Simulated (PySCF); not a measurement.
# Spin–spin coupling calculation of C$_{2}$H$_{6}$GeSi

C$_{2}$H$_{6}$GeSi, computed with OLYP/def2-SVP indirect spin-spin coupling, non-relativistic, gas phase (PySCF 2.14.0).

Some settings of this run were made unusual or wrong on purpose. The geometry comes from this level: GFN2-xTB.

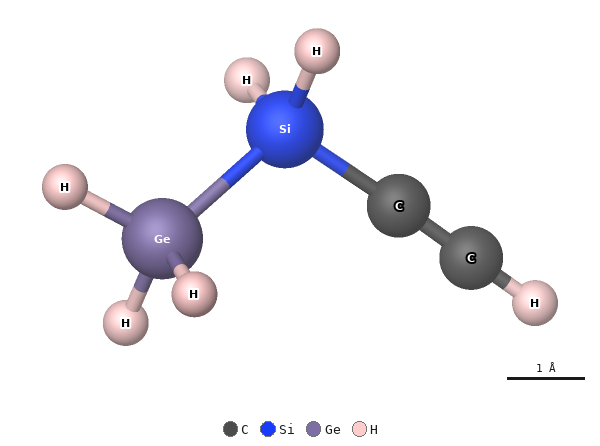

*The structure (ball-and-stick view, seen at a tilt). Sticks mark near contacts.*

Bond lengths as drawn: C–C 1.20 Å, C–H 1.05 Å, C–Si 1.85 Å, Ge–H 1.50 Å, Ge–Si 2.34 Å and H–Si 1.47 Å.

**What the run reported**

- outcome: converged
- total energy: −2446.378263 hartree
- HOMO: −6.65 eV
- LUMO: −0.77 eV
- dipole moment: 0.44 D
- hardware: 1 CPU thread, shared host
- wall time: 25 s
- peak memory: 0.57 GiB

Some settings of this run were drawn to be unusual or wrong. It converged; results that depend on the unusual settings are not reference values. Spin–orbit coupling is left out, which matters for the heavy atoms.

**The input**
```
{"job": {"kind": "j", "xc": "OLYP", "basis": "def2-SVP", "scf": {"guess": "random", "max_cycle": 52}}, "charge": 0, "multiplicity": 1}
C      2.547758    -1.034423     0.102166
C      1.667188    -0.215276     0.109948
Si     0.270053     0.995807     0.116204
Ge    -1.733948    -0.176799    -0.159709
H      3.324689    -1.744699     0.096396
H      0.302496     1.708916     1.398656
H      0.493415     1.942390    -0.983018
H     -2.965127     0.684324    -0.174917
H     -1.855146    -0.965035    -1.430570
H     -2.042494    -1.190550     0.902316
```

The first line tells a small driver script what to run in PySCF; the rest is the geometry in Å.

Launched with:
```bash
OMP_NUM_THREADS=1 python <driver script> task.json out
```

**What the program printed**
```
final grid: 79616 points
cycle   1  E = -2446.3247327661  dE = -4.254e-01  |g| = 4.747e-01  |ddm| = 3.299e+00
cycle   2  E = -2446.2812771966  dE =  4.346e-02  |g| = 6.197e-01  |ddm| = 1.092e+00
cycle   3  E = -2446.3733983955  dE = -9.212e-02  |g| = 1.321e-01  |ddm| = 7.331e-01
cycle   4  E = -2446.3763384437  dE = -2.940e-03  |g| = 8.138e-02  |ddm| = 1.569e-01
cycle   5  E = -2446.3782156014  dE = -1.877e-03  |g| = 1.088e-02  |ddm| = 8.559e-02
cycle   6  E = -2446.3782610064  dE = -4.541e-05  |g| = 1.859e-03  |ddm| = 1.741e-02
cycle   7  E = -2446.3782625617  dE = -1.555e-06  |g| = 3.253e-04  |ddm| = 3.279e-03
cycle   8  E = -2446.3782626016  dE = -3.983e-08  |g| = 5.758e-05  |ddm| = 5.468e-04
cycle   9  E = -2446.3782626028  dE = -1.205e-09  |g| = 1.897e-05  |ddm| = 1.018e-04
cycle  10  E = -2446.3782626029  dE = -1.296e-10  |g| = 7.013e-06  |ddm| = 2.942e-05
converged SCF energy = -2446.3782626029

Indirect spin-spin couplings (Hz)
  i      j    bonds     total        FC       PSO       DSO        SD
  0 C    1 C    1    346.889   343.709     3.093     0.087         -
  0 C    2 Si   2    -14.410   -13.884    -0.279     0.065    -0.312
  0 C    4 H    1    329.072   329.872    -1.303     0.503         -
  0 C    5 H    3      5.355     5.351     0.300    -0.297         -
  0 C    6 H    3      5.366     5.362     0.302    -0.297         -
  0 C    7 H    4      1.919     2.266     0.141    -0.488         -
  0 C    8 H    4     -0.262    -0.191     0.029    -0.100         -
  0 C    9 H    4     -0.262    -0.191     0.029    -0.100         -
  1 C    2 Si   1   -110.083  -111.279     1.832    -0.124    -0.513
  1 C    4 H    2     37.286    34.344     4.130    -1.188         -
  1 C    5 H    2     -1.864    -1.790    -0.006    -0.069         -
  1 C    6 H    2     -1.828    -1.753    -0.006    -0.070         -
  1 C    7 H    3     10.126    10.635     0.096    -0.605         -
  1 C    8 H    3     -0.434    -0.385     0.018    -0.068         -
  1 C    9 H    3     -0.437    -0.387     0.018    -0.068         -
  2 Si   4 H    3     -5.069    -5.125    -0.161     0.261    -0.045
  2 Si   5 H    1   -192.098  -192.139     0.653    -0.351    -0.261
  2 Si   6 H    1   -192.061  -192.102     0.653    -0.351    -0.261
  2 Si   7 H    2     -8.759    -9.106    -0.029     0.436    -0.061
  2 Si   8 H    2     -5.386    -5.737    -0.054     0.456    -0.051
  2 Si   9 H    2     -5.373    -5.723    -0.054     0.455    -0.051
  4 H    5 H    4     -2.169    -1.694     0.655    -1.130         -
  4 H    6 H    4     -2.168    -1.692     0.656    -1.132         -
  4 H    7 H    5     -1.470    -0.381     0.454    -1.542         -
  4 H    8 H    5     -0.168     0.018     0.275    -0.461         -
  4 H    9 H    5     -0.168     0.018     0.275    -0.460         -
  5 H    6 H    2     -2.133    -0.959     0.592    -1.766         -
  5 H    7 H    3     -1.500    -0.829     0.226    -0.896         -
  5 H    8 H    3      7.736    10.305     0.625    -3.195         -
  5 H    9 H    3     -1.103    -0.459     0.216    -0.861         -
  6 H    7 H    3     -1.495    -0.826     0.225    -0.894         -
  6 H    8 H    3     -1.115    -0.465     0.218    -0.868         -
  6 H    9 H    3      7.733    10.302     0.625    -3.194         -
  7 H    8 H    2     -8.390    -5.611     0.783    -3.562         -
  7 H    9 H    2     -8.416    -5.641     0.782    -3.557         -
  8 H    9 H    2     -7.993    -5.195     0.776    -3.574         -
```
